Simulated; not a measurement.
# 8 CH4 in a periodic box: molecular dynamics, part 3 of 3

The plan is to see how the packed molecules move, order and perhaps react. The start is relaxed first. Runs: 260 steps of 0.5 fs under a Langevin thermostat at 400 K; 350 steps of 0.5 fs under a Nosé-Hoover thermostat at 400 K. The molecules were packed at random to 0.384 g/cm³.

DFT PBE+D3(BJ), plane waves, PAW, scalar-relativistic, no spin polarisation.

### Step 8. Run 2

350 steps of 0.5 fs under a Nosé-Hoover thermostat at 400 K, starting from the last frame of an earlier run, with new velocities.

input.yaml

```yaml
crystal:
  lattice:
    - [8.215003, 0.0, 0.0]
    - [0.0, 8.215003, 0.0]
    - [0.0, 0.0, 8.215003]
  atoms:
    - { symbol: C, position: [0.13389777, 0.90984245, 0.06388884] }
    - { symbol: H, position: [0.00969822, 0.85956817, 0.08950689] }
    - { symbol: H, position: [0.15340731, 1.02928879, 0.11598282] }
    - { symbol: H, position: [0.1309066, 0.96009461, -0.07057385] }
    - { symbol: H, position: [0.22827409, 0.81820229, 0.08357957] }
    - { symbol: C, position: [0.52675373, 0.01394959, 0.10232715] }
    - { symbol: H, position: [0.63620482, 0.07378048, 0.05845528] }
    - { symbol: H, position: [0.43438545, 0.10962823, 0.11996009] }
    - { symbol: H, position: [0.55126657, -0.04100445, 0.22135261] }
    - { symbol: H, position: [0.47547318, -0.06503088, 0.00204729] }
    - { symbol: C, position: [0.34017058, 0.75909344, 0.69183825] }
    - { symbol: H, position: [0.33995595, 0.89210252, 0.73589431] }
    - { symbol: H, position: [0.34063298, 0.67161205, 0.78855187] }
    - { symbol: H, position: [0.45240393, 0.75502648, 0.61049316] }
    - { symbol: H, position: [0.23696234, 0.74172109, 0.61713842] }
    - { symbol: C, position: [0.01913408, 0.39013077, 1.04898485] }
    - { symbol: H, position: [-0.01879298, 0.50041219, 0.9965096] }
    - { symbol: H, position: [0.13629341, 0.35511623, 0.98097188] }
    - { symbol: H, position: [-0.0857222, 0.2935661, 1.02742216] }
    - { symbol: H, position: [0.03928596, 0.40010305, 1.17812969] }
    - { symbol: C, position: [0.43988253, 0.48571018, 0.23425198] }
    - { symbol: H, position: [0.54099291, 0.54867523, 0.30729321] }
    - { symbol: H, position: [0.47658728, 0.35620847, 0.2092944] }
    - { symbol: H, position: [0.4311629, 0.53980891, 0.11289659] }
    - { symbol: H, position: [0.3278476, 0.49046433, 0.30641097] }
    - { symbol: C, position: [0.80182588, 0.71081617, 0.80351242] }
    - { symbol: H, position: [0.7091823, 0.80618708, 0.81476701] }
    - { symbol: H, position: [0.88741192, 0.74090831, 0.89469455] }
    - { symbol: H, position: [0.86954138, 0.72023186, 0.68693747] }
    - { symbol: H, position: [0.75495407, 0.5873417, 0.81521787] }
    - { symbol: C, position: [0.25268555, 0.24242644, 0.64025354] }
    - { symbol: H, position: [0.25555427, 0.20252922, 0.76320569] }
    - { symbol: H, position: [0.36659941, 0.23113468, 0.57955371] }
    - { symbol: H, position: [0.18149155, 0.35959905, 0.63921129] }
    - { symbol: H, position: [0.1701345, 0.14482433, 0.5813463] }
    - { symbol: C, position: [0.67082842, 0.0814171, 0.52907602] }
    - { symbol: H, position: [0.78973087, 0.08691866, 0.45088553] }
    - { symbol: H, position: [0.65944307, 0.17725821, 0.60972768] }
    - { symbol: H, position: [0.67688804, -0.03987206, 0.58804898] }
    - { symbol: H, position: [0.57119548, 0.0754887, 0.43496847] }
basis:
  ecutwfc: 420.0
kpoints:
  mp_grid: { grid: [1, 1, 1] }
hamiltonian:
  xc: pbe
  dispersion: d3bj
scf:
  occupations: { method: fermi_dirac, width: 0.05 }
  lower_state_search: "off"
md:
  timestep: 0.5
  n_steps: 350
  ensemble: nvt_nose_hoover
  temperature: 400.0
  initial_velocities: maxwell_boltzmann
  seed: 586131
  nose_hoover: { tau: 50.0, chain_length: 5 }
```

On the command line:

```bash
dft run input.yaml --threads 1 --pin off --max-ram 3072MiB --backend cpu --events-out ev --progress --plain --runs-dir out
```

What it wrote (excerpt; [...] marks lines left out):

```text
Warning: md: disabling space-group detection — thermal motion breaks the input geometry's symmetry, so no spatial operation reduces the k-mesh or symmetrises the density; time reversal is kept, so that k and −k are solved as one point where they differ and the mesh holds both, and exact [...]
Warning: RAYON_NUM_THREADS=1 ignored (pool sized by the plan → 1); use --threads N
[...]
Pseudopotentials: kind: paw
Pseudopotential: C, paw, valence charge 4, recommended cutoff 420 eV (normal), C.paw
Pseudopotential: H, paw, valence charge 1, recommended cutoff 420 eV (normal), H.paw
Functional definition: PBE
[...]
Symmetry: 1 space group operations
k-points: 1
[...]
SCF iter   1: F=—  HF=-2525.183485 eV  |F-HF|=—  |Δ(HF+E_count)|=         —  Δρ=1.83e-3  dr2=3.99e-2  ethr=1.77e-3  ⟨swp⟩=6.0  Hψ=350  notcnv=0  defer=16
[...]
md step     0: t =     0.00 fs  T =   400.0 K  F+E_penalty+E_count = -2525.19301751 eV  E_kin = 2.016456 eV  conserved = -2523.17656153 eV  (8 SCF iters)
[...]
md step     5: t =     2.50 fs  T =   405.6 K  F+E_penalty+E_count = -2525.22240311 eV  E_kin = 2.044627 eV  conserved = -2523.17785892 eV  (4 SCF iters)
md step     6: t =     3.00 fs  T =   410.3 K  F+E_penalty+E_count = -2525.24681113 eV  E_kin = 2.068179 eV  conserved = -2523.17873966 eV  (4 SCF iters)
```

### Step 9. The output, continued: dynamics from the last frame of the run before

The log, continued (excerpt; [...] marks lines left out):

```text
md step     7: t =     3.50 fs  T =   409.4 K  F+E_penalty+E_count = -2525.24240781 eV  E_kin = 2.063700 eV  conserved = -2523.17882966 eV  (4 SCF iters)
[...]
md step    21: t =    10.50 fs  T =   393.9 K  F+E_penalty+E_count = -2525.16060323 eV  E_kin = 1.985803 eV  conserved = -2523.17667168 eV  (4 SCF iters)
[...]
  atom   4  H     -1.31432728    -0.42430351    -0.27577896
  atom   5  H      0.58792294    -1.68462587    -1.82964891
  atom   6  C     -1.00963407     0.44090227    -0.22533662
  atom   7  H      0.10307761    -0.05435560     0.54641032
  atom   8  H      0.51271030    -0.13217297     0.76942036
[...]
--- MD trajectory: 350 steps, t = 0.0 → 175.0 fs ---
  final state: T = 449.4 K   F+E_penalty+E_count = -2524.66831406 eV   E_kin = 2.265669 eV
  conserved energy: peak-to-peak 1.462e-2 eV (3.656e-4 eV/atom) over 175.0 fs
```

Wall time 12 min (1 thread of an Arm CPU, shared host); peak memory 0.48 GiB.

### Step 10. What the atoms did

One step in 14; energies are changes from step 0; msd is the mean square displacement from the start, the centre of mass held:

```tsv
time (fs)	T (K)	potential energy change (meV/atom)	conserved energy change (meV/atom)	msd H (Å²)	msd C (Å²)
0.0	400	0.0	0.00	0.000	0.000
7.0	368	4.1	0.01	0.029	0.003
14.0	431	-3.9	-0.07	0.067	0.011
21.0	376	3.3	-0.01	0.112	0.024
28.0	378	3.1	0.02	0.192	0.043
35.0	409	-0.6	-0.03	0.287	0.069
42.0	388	2.4	0.00	0.393	0.098
49.0	395	2.0	0.06	0.516	0.133
56.0	391	3.0	0.03	0.634	0.181
63.0	433	-1.8	-0.05	0.789	0.231
70.0	399	3.3	0.00	0.974	0.280
77.0	395	4.8	0.09	1.115	0.347
84.0	395	5.8	0.02	1.280	0.420
91.0	490	-4.7	-0.10	1.499	0.486
98.0	420	6.0	0.00	1.686	0.560
105.0	399	10.7	0.12	1.867	0.654
112.0	472	3.3	-0.04	2.036	0.749
119.0	499	2.0	-0.05	2.265	0.829
126.0	433	12.4	0.15	2.508	0.923
133.0	420	15.5	0.22	2.623	1.046
140.0	477	9.3	0.04	2.813	1.148
147.0	509	6.0	0.00	3.114	1.228
154.0	435	16.0	0.14	3.272	1.336
161.0	431	16.5	0.12	3.375	1.450
168.0	516	5.4	-0.03	3.576	1.529
175.0	449	13.1	0.02	3.807	1.597
```

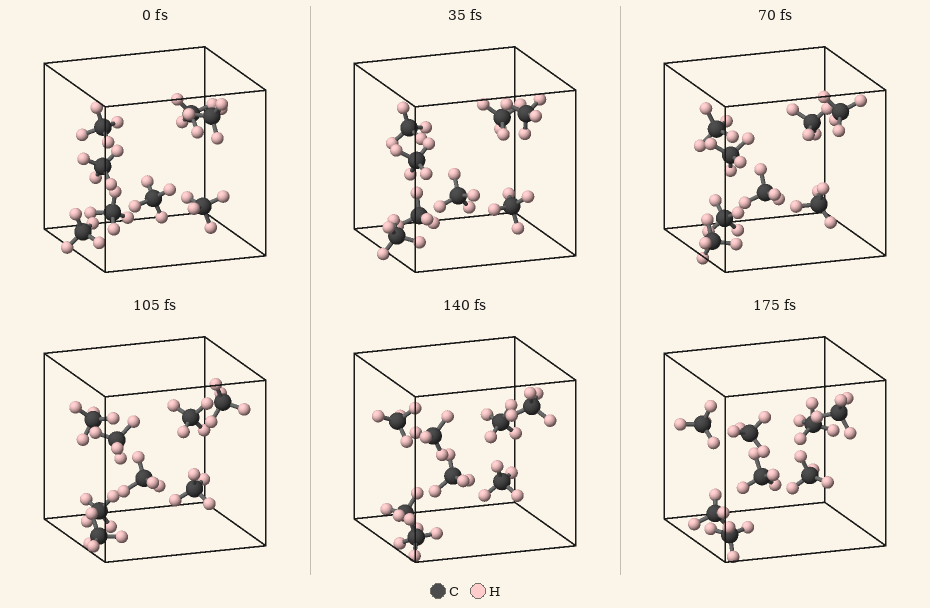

Six frames of the run, seen slightly off an axis. Each atom of the cell is drawn once. Atoms are followed across the cell's faces. Sticks are the contacts of the first frame, kept unless stretched by 40 %.

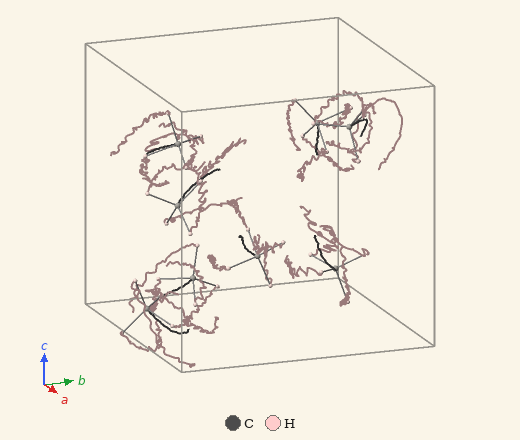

The track of every atom over the whole run, drawn from its starting place (pale balls).

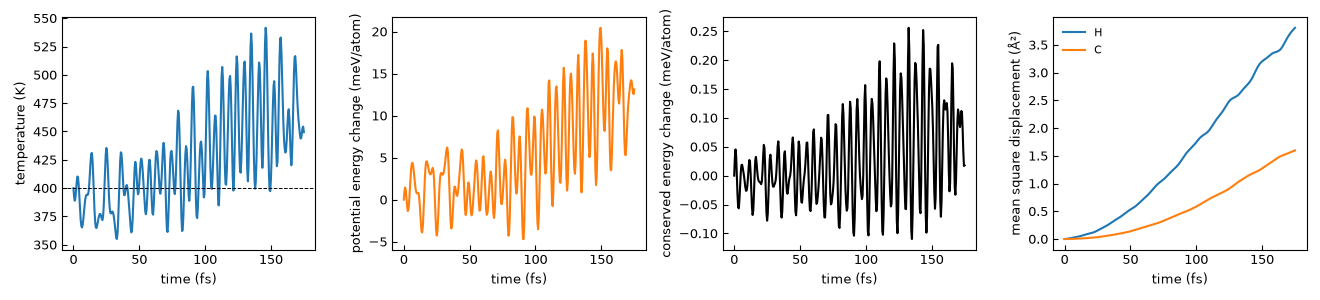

Traces against time; each panel has its own scale. The dashed line is the set temperature.

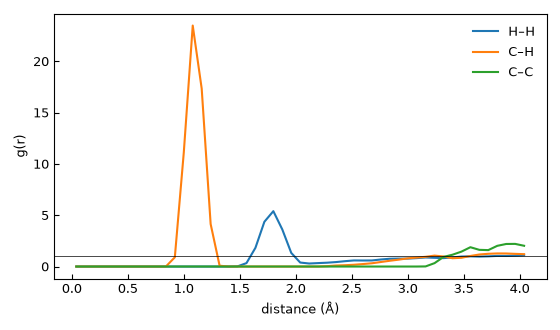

Pair distribution functions over the second half of the run, in bins of 0.08 Å, lightly smoothed, out to 4.1 Å.

First peaks of g(r) (not always the tallest), and, where a minimum follows, the mean number of second-named atoms round a first-named one up to the next minimum:

```tsv
pair	peak (Å)	height	minimum (Å)	neighbours
H–H	1.80	5.4	2.12	3.2
C–H	1.08	23.5	1.40	4.0
C–C	3.56	1.9	-	-
```

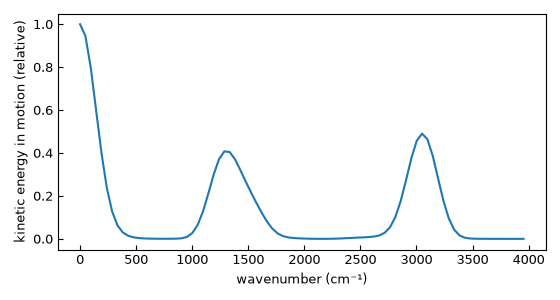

Power spectrum of the mass-weighted velocities; a run of 175 fs resolves no finer than about 380 cm⁻¹.

### Step 11. Frames from the trajectory

Extended XYZ, with forces in eV/Å:

```xyz
40
Lattice="8.215 0.000 0.000 0.000 8.215 0.000 0.000 0.000 8.215" Properties=species:S:1:pos:R:3:forces:R:3 pbc="T T T" time_fs=87.5 T=393 dE=0.2723
C     1.069    7.152    0.797    1.363    1.681   -1.205
H     0.164    7.800    1.026    1.290   -0.640   -0.119
H     1.791    7.016    1.611   -0.617   -0.163    0.494
H     1.810    7.643    0.021   -1.743   -0.518    0.963
H     0.762    6.211    0.363   -0.088   -0.410    0.072
C     4.944    0.534    0.375   -0.068   -1.321   -0.627
H     5.357    1.507    0.247   -0.156    1.172    0.109
H     4.428    0.319    1.289   -0.321    0.439    0.879
H     5.806   -0.123    0.359    0.208   -0.464   -0.170
H     4.257    0.249   -0.434    0.258    0.217   -0.098
C     2.721    6.274    5.112    2.077   -0.842    0.770
H     3.175    6.983    5.879   -0.559   -0.898   -0.791
H     1.942    5.640    5.547    0.245   -0.157    0.303
H     3.563    5.627    4.634   -1.356    1.003    0.828
H     2.235    6.832    4.359   -0.390    0.881   -1.085
C     0.345    2.605    8.352    1.897   -2.391    0.743
H     0.185    3.346    7.587   -0.325    0.155   -0.383
H     1.100    2.979    9.087   -0.323   -0.079   -0.633
H     0.786    1.574    7.934   -1.009    2.290    0.653
H    -0.507    2.355    8.987   -0.447    0.119   -0.371
C     3.279    3.636    2.271    0.881    1.814    0.997
H     4.385    3.829    2.369   -0.763   -0.813   -0.389
H     2.922    2.861    1.635    0.345   -1.399   -0.103
H     2.914    4.505    1.723   -0.231    0.621    0.278
H     2.878    3.638    3.311   -0.075   -0.167   -0.792
C     6.893    6.240    6.864   -0.297    0.695   -0.122
H     7.420    7.176    7.055   -0.210    0.187   -0.047
H     7.396    5.734    6.065    0.199   -0.493   -0.636
H     5.834    6.387    6.663   -0.129    0.296   -0.442
H     6.905    5.654    7.748    0.314   -0.786    1.025
C     1.503    1.764    5.046   -1.122    1.286   -2.540
H     1.571    1.226    5.926   -0.145   -1.577    1.519
H     2.360    2.335    4.938    2.246    1.333    0.281
H     0.730    2.544    5.062   -0.373   -0.451    0.106
H     1.529    1.276    4.056   -0.620   -0.632    0.582
C     5.371    1.311    4.943    1.297   -3.276   -2.859
H     6.490    1.066    4.811   -1.610    0.736    0.281
H     5.108    2.065    5.555   -0.236    3.015    2.365
H     4.887    0.427    5.370    0.069   -0.246   -0.123
H     4.869    1.514    3.970    0.522   -0.217    0.284
40
Lattice="8.215 0.000 0.000 0.000 8.215 0.000 0.000 0.000 8.215" Properties=species:S:1:pos:R:3:forces:R:3 pbc="T T T" time_fs=175.0 T=449 dE=0.5247
C     1.439    6.679    1.726   -0.410    1.087    1.240
H     0.476    7.209    1.707    0.541    1.261   -0.024
H     1.391    6.225    2.702    0.411   -0.171    0.515
H     2.424    7.212    1.589   -1.314   -0.424   -0.276
H     1.134    5.909    1.094    0.588   -1.685   -1.830
C     5.318    1.099    0.363   -1.010    0.441   -0.225
H     5.033    2.140    0.553    0.103   -0.054    0.546
H     6.125    0.750    0.969    0.513   -0.132    0.769
H     5.667    1.147   -0.650    0.046   -0.516   -0.623
H     4.423    0.467    0.480    0.265    0.044   -0.164
C     2.821    6.324    4.672    0.508   -4.682    1.331
H     2.972    6.207    5.755    0.492    0.361    0.016
H     1.785    6.036    4.597   -0.668    0.270   -0.482
H     3.406    5.444    4.181   -0.730    1.728    0.602
H     3.062    7.256    4.328    0.558    2.413   -1.014
C     0.310    2.268    8.200    2.280   -0.941   -1.543
H     0.246    3.013    7.418    0.051    0.451   -0.495
H    -0.416    2.555    8.903   -0.691    0.145    1.507
H     1.422    2.264    8.528   -1.890   -0.130   -0.087
H     0.031    1.305    7.694    0.312    0.567    0.673
C     3.379    3.493    2.498    0.590    0.196    2.921
H     4.436    3.665    2.840   -0.508   -0.212   -1.023
H     3.214    2.584    1.987    0.329   -1.202   -0.842
H     2.981    4.312    1.908   -0.223    0.334    0.361
H     2.928    3.288    3.540   -0.163    0.855   -1.504
C     6.780    6.135    6.312   -0.991    0.390   -0.931
H     7.212    6.542    5.355   -0.083   -0.135    1.048
H     6.227    5.222    6.034    0.242    0.072    0.279
H     6.049    6.834    6.755    0.020    0.040   -0.454
H     7.473    5.968    7.118    0.832   -0.363    0.071
C     0.749    1.450    4.618    0.018    0.594   -1.747
H     0.560    0.392    4.660    0.030   -0.715   -0.209
H     1.090    1.743    5.567    0.546    0.496    1.500
H    -0.227    1.956    4.439    0.803   -0.135   -0.258
H     1.573    1.706    3.872   -1.299   -0.363    0.618
C     5.383    2.097    5.315    1.174   -1.128    0.076
H     5.864    1.094    5.632   -0.825    1.454   -0.617
H     5.555    2.808    6.086    0.180    0.529    1.362
H     4.281    2.023    5.258    0.552   -0.062   -0.788
H     6.025    2.566    4.528   -1.179   -0.681   -0.301
```

On run 2: Against a set 400 K the second half averages 453 K with a spread of 40 K (in equilibrium 40 atoms would scatter by about 52 K, over a far longer run). The conserved energy strays from its start by at most 0.26 meV/atom, 0.5 % of the mean kinetic energy, so a step of 0.5 fs is short enough over this time. Over the second half H atoms stand 1.6 Å (root mean square) from where they began, and the farthest move is 3.1 Å.

### Step 12. Results

This closing draws on all 3 parts.

```
                                     quantity                                    value
                      relaxation of the start                  4 moves, 0.897 eV lower
                                run 1: length                      260 steps of 0.5 fs
      run 1: temperature, first and last step                            390 and 471 K
              run 1: temperature, second half            mean 373 K, from 296 to 471 K
         run 1: potential energy, second half  +34 meV/atom from this run's first step
 run 1: mean square displacement, second half                      H 0.997, C 0.196 Å²
                                run 2: length                      350 steps of 0.5 fs
      run 2: temperature, first and last step                            400 and 449 K
              run 2: temperature, second half            mean 453 K, from 373 to 542 K
         run 2: potential energy, second half   +9 meV/atom from this run's first step
run 2: largest change of the conserved energy                            0.26 meV/atom
 run 2: mean square displacement, second half                          H 2.6, C 1.0 Å²
```

In words: Mean temperatures of the second halves: 373 K, 453 K. In the last run: over the second half H atoms stand 1.6 Å (root mean square) from where they began, and the farthest move is 3.1 Å. A run of 175 fs with 40 atoms shows the motion but fixes no equilibrium value. The nuclei move classically, without zero-point motion, which matters most for hydrogen.
